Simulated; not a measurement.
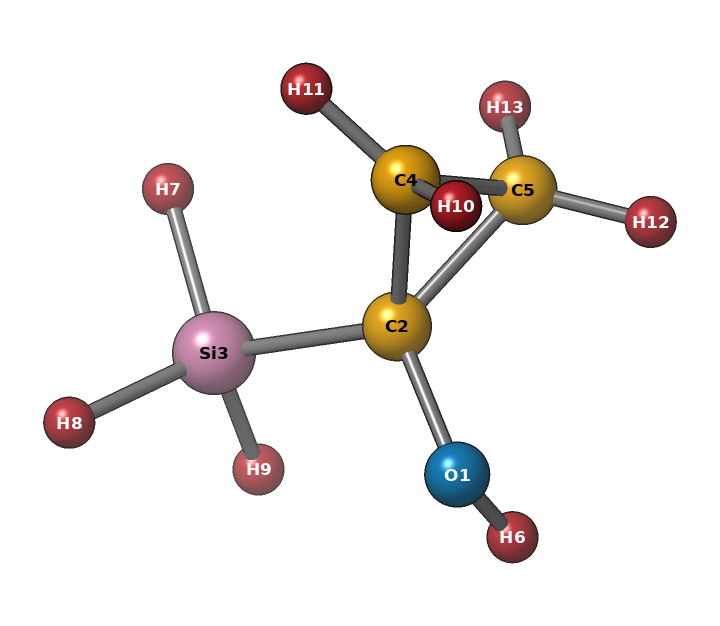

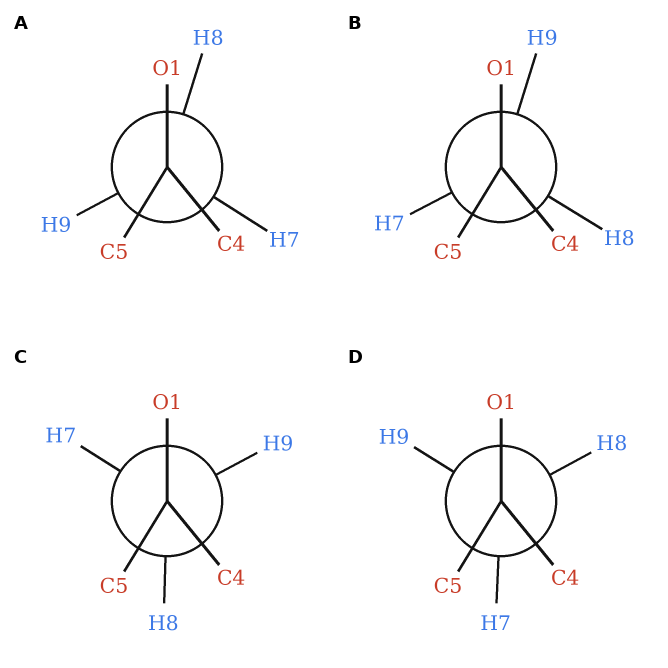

Distant atoms are faded towards the background colour. Bonds that would overlap in a projection are set slightly apart. Computed geometry: PBE0-D4/def2-TZVP optimisation. No frequency run is at hand to confirm it as a minimum.

Which Newman projection shows the view along C2–Si3, with C2 in front?

Answer. D. The torsion angle O1–C2–Si3–H7 is −178°, antiperiplanar (anti).

The PBE0-D4/def2-TZVP relaxation behind this (13 atoms in its input) took 18 s of wall time on 4 threads of Intel Xeon Platinum 8488C. The host was shared, so the time is rough. The program was a development build.
